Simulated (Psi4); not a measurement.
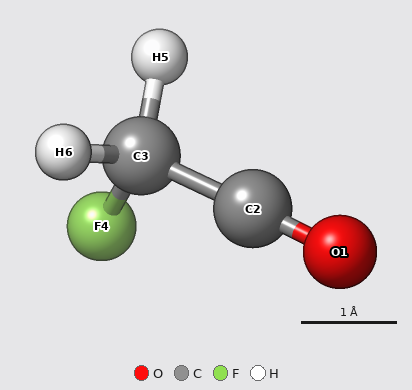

*The structure as given in the input (ball-and-stick view, seen at a tilt; atoms are numbered from 1 in the order of the input).*

**Excited-state calculation, with input and output: C2H2FO (charge +1)**

- system: C2H2FO, charge +1
- method: TDDFT (LC-wPBE)/6-311G*, RKS (Psi4 1.11)

The run did not end well. The geometry comes from this level: GFN2-xTB (4 decimals).

Input (job.py)
```python
import psi4
from rdkit import Chem

psi4.set_memory(1600000000)
psi4.set_num_threads(1)
psi4.set_output_file('run.log', False)

rd = Chem.SDMolSupplier('c2h2fo.sdf', removeHs=False, sanitize=False)[0]
xyz = rd.GetConformer().GetPositions()
atoms = '\n'.join(f'{a.GetSymbol()} {x:.4f} {y:.4f} {z:.4f}' for a, (x, y, z) in zip(rd.GetAtoms(), xyz))
mol = psi4.geometry('1 1\n' + atoms + '\nsymmetry c1')

psi4.set_options(dict(basis='6-311G*', reference='rks', tdscf_states=3, tdscf_tda=False, diis=False, maxiter=80))

E = psi4.energy("td-lc-wpbe")
print(f'total energy {E:.8f} hartree = {E * 27.211386:.5f} eV')
```

File c2h2fo.sdf
```

     RDKit          3D

  6  5  0  0  0  0  0  0  0  0999 V2000
   -1.2658   -1.5940    0.4172 O   0  0  0  0  0  0  0  0  0  0  0  0
   -0.6113   -0.7224    0.2162 C   0  0  0  0  0  0  0  0  0  0  0  0
    0.2500    0.3694   -0.0634 C   0  0  0  0  0  0  0  0  0  0  0  0
    1.2091    0.0023   -0.9418 F   0  0  0  0  0  0  0  0  0  0  0  0
    0.7422    0.7259    0.8709 H   0  0  0  0  0  0  0  0  0  0  0  0
   -0.3241    1.2189   -0.4990 H   0  0  0  0  0  0  0  0  0  0  0  0
  2  1  3  0
  3  2  1  0
  4  3  1  0
  5  3  1  0
  6  3  1  0
M  CHG  1   1   1
M  END
$$$$
```

Hardware: 1 thread of Intel Xeon (Sapphire Rapids), 16 GiB of memory available, shared host.

Command:
```bash
python job.py
```

The program's output
```
h
    h
    h

    -----------------------------------------------------------------------

    Memory:     1.5 GiB
    Threads:    1
                ecpint, einsums, f̶o̶r̶t̶e̶, gauxc, gcp, g̶d̶m̶a̶, geometric, g̶p̶u̶_̶d̶f̶c̶c̶,
                i̶n̶t̶e̶g̶r̶a̶t̶o̶r̶x̶x̶, i̶p̶i̶, libefp, m̶d̶i̶, m̶p̶2̶d̶, m̶r̶c̶c̶, ooo,
                o̶p̶e̶n̶f̶e̶r̶m̶i̶o̶n̶p̶s̶i̶4̶, pcmsolver, p̶s̶i̶4̶f̶o̶c̶k̶c̶i̶, p̶s̶i̶x̶a̶s̶,
                p̶y̶e̶i̶n̶s̶u̶m̶s̶, r̶e̶s̶p̶, s̶i̶m̶i̶n̶t̶, s̶n̶s̶m̶p̶2̶,
                v̶2̶r̶d̶m̶_̶c̶a̶s̶s̶c̶f̶

   => Loading Basis Set <=

    Name: 6-311G*
    Role: ORBITAL
    Keyword: BASIS

         ---------------------------------------------------------
                                   SCF
                              RKS Reference
                        1 Threads,   1525 MiB Core
         ---------------------------------------------------------

  ==> Geometry <==

    Molecular point group: c1
    Full point group: C1

    Geometry (in Angstrom), charge = 1, multiplicity = 1:

       Center              X                  Y                   Z               Mass
    ------------   -----------------  -----------------  -----------------  -----------------
         O           -1.246300866391    -1.139506497942     0.564903000197    15.994914619570
         C           -0.591800866391    -0.267906497942     0.363903000197    12.000000000000
         C            0.269499133609     0.823893502058     0.084303000197    12.000000000000
         F            1.228599133609     0.456793502058    -0.794096999803    18.998403162730
         H            0.761699133609     1.180393502058     1.018603000197     1.007825032230
         H           -0.304600866391     1.673393502058    -0.351296999803     1.007825032230

  Running in c1 symmetry.

  Rotational constants: A =      1.21022  B =      0.16073  C =      0.14592 [cm^-1]
  Rotational constants: A =  36281.39454  B =   4818.58718  C =   4374.50042 [MHz]
  Nuclear repulsion =  108.356710074889037

  Charge       = 1
  Multiplicity = 1
  Electrons    = 30
  Nalpha       = 15
  Nbeta        = 15

  ==> Algorithm <==

  SCF Algorithm Type is DF.
  DIIS disabled.
  MOM disabled.
  Fractional occupation disabled.
  Guess Type is SAD.
  Energy threshold   = 1.00e-06
  Density threshold  = 1.00e-06
  Integral threshold = 1.00e-12

  ==> Primary Basis <==

  Basis Set: 6-311G*
    Blend: 6-311G*
    Number of shells: 38
    Number of basis functions: 78
    Number of Cartesian functions: 82
    Spherical Harmonics?: true
    Max angular momentum: 2

  ==> DFT Potential <==

   => LibXC <=

    Version 7.1.2

   => Composite Functional: WPBE <=

    PBE SR-XC Functional (HJS Model)

    Deriv               =              1
    GGA                 =           TRUE
    Meta                =          FALSE

    Exchange Hybrid     =          FALSE
    MP2 Hybrid          =          FALSE

   => Exchange Functionals <=

    1.0000   XC_GGA_X_HJS_PBE [omega = 0.4000]

   => Exact (HF) Exchange <=

    1.0000            HF,LR [omega = 0.4000]

   => Correlation Functionals <=

    1.0000     XC_GGA_C_PBE

   => LibXC Density Thresholds  <==

    XC_GGA_C_PBE:  1.00E-12
    XC_GGA_X_HJS_PBE:  5.00E-12

   => Molecular Quadrature <=

    Radial Scheme          =       TREUTLER
    Pruning Scheme         =           NONE
    Nuclear Scheme         =       TREUTLER

    Blocking Scheme        =         OCTREE
    BS radius alpha        =              1
    Pruning alpha          =              1
    Radial Points          =             75
    Spherical Points       =            302
    Total Points           =         130046
    Total Blocks           =           1038
    Max Points             =            256
    Max Functions          =             77
    Weights Tolerance      =       1.00E-15

   => Loading Basis Set <=

    Name: (6-311G* AUX)
    Role: JKFIT
    Keyword: DF_BASIS_SCF

  ==> Integral Setup <==

  DFHelper Memory: AOs need 0.052 GiB; user supplied 0.889 GiB.
  SCF_SUBTYPE=INCORE selected. In-core MEM_DF algorithm will be used.
  Using in-core AOs.

  ==> MemDFJK: Density-Fitted J/K Matrices <==

    J tasked:                   Yes
    K tasked:                    No
    wK tasked:                  Yes
    Omega:                4.000E-01
    Memory [MiB]:               910
    Algorithm:                 Core
    Schwarz Cutoff:           1E-12
    Mask sparsity (%):       3.5174
    Fitting Condition:        1E-10

   => Auxiliary Basis Set <=

  Basis Set: (6-311G* AUX)
    Blend: CC-PVTZ-JKFIT
    Number of shells: 120
    Number of basis functions: 376
    Number of Cartesian functions: 454
    Spherical Harmonics?: true
    Max angular momentum: 4

  Cached 100.0% of DFT collocation blocks in 0.228 [GiB].

  Minimum eigenvalue in the overlap matrix is 2.3768984342E-03.
  Reciprocal condition number of the overlap matrix is 4.4783675248E-04.
    Using symmetric orthogonalization.

  ==> Pre-Iterations <==

  SCF Guess: Superposition of Atomic Densities via on-the-fly atomic UHF (no occupation information).

   -------------------------
    Irrep   Nso     Nmo
   -------------------------
     A         78      78
   -------------------------
    Total      78      78
   -------------------------

  ==> Iterations <==

                           Total Energy        Delta E     RMS |[F,P]|

   @DF-RKS iter SAD:  -251.76324871746320   -2.51763e+02   0.00000e+00
   @DF-RKS iter   1:  -251.91711203035464   -1.53863e-01   5.62323e-03 ADIIS
   @DF-RKS iter   2:  -251.88751913106668    2.95929e-02   7.42571e-03 ADIIS
   @DF-RKS iter   3:  -251.99260324423935   -1.05084e-01   8.05103e-04 ADIIS
   @DF-RKS iter   4:  -251.99234576589572    2.57478e-04   9.85071e-04 ADIIS
   @DF-RKS iter   5:  -251.99411549027920   -1.76972e-03   2.37574e-04 ADIIS
   @DF-RKS iter   6:  -251.99422945912755   -1.13969e-04   5.51370e-05
   @DF-RKS iter   7:  -251.99424285533684   -1.33962e-05   5.24944e-05
   @DF-RKS iter   8:  -251.99423878074694    4.07459e-06   7.60798e-05
   @DF-RKS iter   9:  -251.99422373832994    1.50424e-05   1.17282e-04 ADIIS
[... 61 lines of further cycles ...]
   @DF-RKS iter  71:  -251.99424281585465    4.40883e-06   6.26003e-05
   @DF-RKS iter  72:  -251.99423225240366    1.05635e-05   9.68055e-05
   @DF-RKS iter  73:  -251.99420711577213    2.51366e-05   1.49554e-04 ADIIS
   @DF-RKS iter  74:  -251.99425040004994   -4.32843e-05   9.90781e-07
   @DF-RKS iter  75:  -251.99425039742567    2.62426e-09   1.52756e-06
   @DF-RKS iter  76:  -251.99425039115374    6.27193e-09   2.36036e-06
   @DF-RKS iter  77:  -251.99425037616851    1.49852e-08   3.64842e-06
   @DF-RKS iter  78:  -251.99425034035525    3.58133e-08   5.63977e-06
   @DF-RKS iter  79:  -251.99425025479903    8.55562e-08   8.71769e-06
   @DF-RKS iter  80:  -251.99425005028289    2.04516e-07   1.34766e-05

PsiException: Could not converge SCF iterations in 80 iterations.

  Failed to converge.
```

What the run reported

- outcome: not converged
- wall time: 27 s
- peak memory: 0.52 GiB

Diagnosis

Settings chosen away from the usual ones: diis set to false. The run did not converge: “psi4.driver.p4util.exceptions.SCFConvergenceError: Could not converge SCF iterations in 80 iterations.” Its last values are not results.
